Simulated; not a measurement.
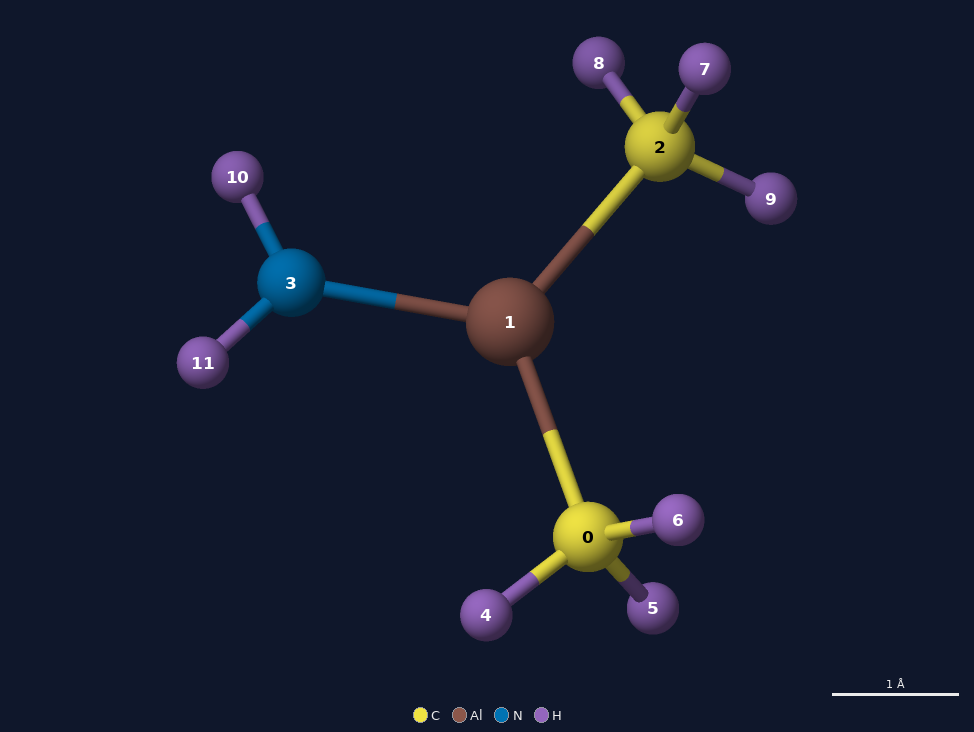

The structure as it stands in the input. Atoms are numbered from 0, in the order of the input.

The calculation was set up as follows.

```yaml
crystal:
  periodic: [false, false, false]
  atoms:
    - {symbol: C, position_ang: [-0.453898, 1.614732, -0.831267]}
    - {symbol: Al, position_ang: [-0.083219, -0.142412, -0.061747]}
    - {symbol: C, position_ang: [1.167957, -0.432341, 1.411195]}
    - {symbol: N, position_ang: [-0.916656, -1.553492, -0.741534]}
    - {symbol: H, position_ang: [-1.129424, 1.567027, -1.689329]}
    - {symbol: H, position_ang: [-0.910055, 2.279724, -0.090118]}
    - {symbol: H, position_ang: [0.466806, 2.106972, -1.161210]}
    - {symbol: H, position_ang: [2.192318, -0.534840, 1.036566]}
    - {symbol: H, position_ang: [0.942322, -1.340145, 1.977385]}
    - {symbol: H, position_ang: [1.174254, 0.406648, 2.113033]}
    - {symbol: H, position_ang: [-0.807378, -2.501137, -0.418417]}
    - {symbol: H, position_ang: [-1.566126, -1.525836, -1.510758]}
basis:
  gaussian: {orbitals: def2-SVP}
hamiltonian: {xc: {name: r2SCAN}}
md: {timestep: 1 fs, n_steps: 20, ensemble: nvt_nose_hoover, temperature: 300, initial_velocities: maxwell_boltzmann, seed: 424}
```

Command:

```sh
dft run in.yaml --threads 4 --pin off --events-out ev --progress --plain --max-ram 10444MiB
```

Result (its end):

```
mean field -10284.85624472 eV, -377.9614956676 hartree, gradient 1.6e-5 eV, S^2 0.000000; 1 other end points of the search recorded, 0 dependent functions left out
the calculation of the forces begins
reference -10284.85625648 eV, -377.9614960995 hartree; 20, 20 occupied and 80, 80 virtual orbitals, 1145 factors
md step    20: t =    20.00 fs  T =   126.1 K  F+E_penalty+E_count = -10284.85624472 eV  E_kin = 0.162935 eV  conserved = -10284.69570209 eV  (28 SCF iters)
Total energy: -10284.85625648 eV, -377.9614960995 hartree
Atom 0 at    -0.484647     1.688861    -0.917232 Å, force    -0.531261    -0.889921     1.559885 eV/Å
Atom 1 at    -0.084616    -0.116863    -0.073023 Å, force     0.254083     0.002473     0.063268 eV/Å
Atom 2 at     1.202953    -0.509258     1.489121 Å, force    -0.862076    -0.604352    -1.562095 eV/Å
Atom 3 at    -0.911985    -1.573385    -0.731876 Å, force    -0.166678    -0.984460     0.169829 eV/Å
Atom 4 at    -1.314769     1.631803    -1.640731 Å, force     0.084086     0.054017     0.016874 eV/Å
Atom 5 at    -0.811443     2.320938    -0.046087 Å, force     0.041191    -0.166635    -0.576497 eV/Å
Atom 6 at     0.363517     2.198273    -1.351186 Å, force     0.578820     0.268540    -0.389721 eV/Å
Atom 7 at     2.226734    -0.535618     1.093677 Å, force     0.275471     0.391627     0.106277 eV/Å
Atom 8 at     1.068483    -1.509136     1.925648 Å, force    -0.293865    -0.206573    -0.088404 eV/Å
Atom 9 at     1.096192     0.177872     2.308182 Å, force     0.213223     0.825524     0.607331 eV/Å
Atom 10 at    -0.720132    -2.506481    -0.289715 Å, force    -0.339546     1.114463    -0.617834 eV/Å
Atom 11 at    -1.623993    -1.693450    -1.479213 Å, force     0.746552     0.195298     0.711088 eV/Å
Dipole moment:    -0.096846    -0.146524    -0.044384 e Å
```

The calculation finished and met its thresholds.

Timing: the calculation behind this (12 atoms in its input) took 34 s (wall time) on 4 threads of Arm Neoverse V1. The host was shared, so the time is rough. The program was a development build.
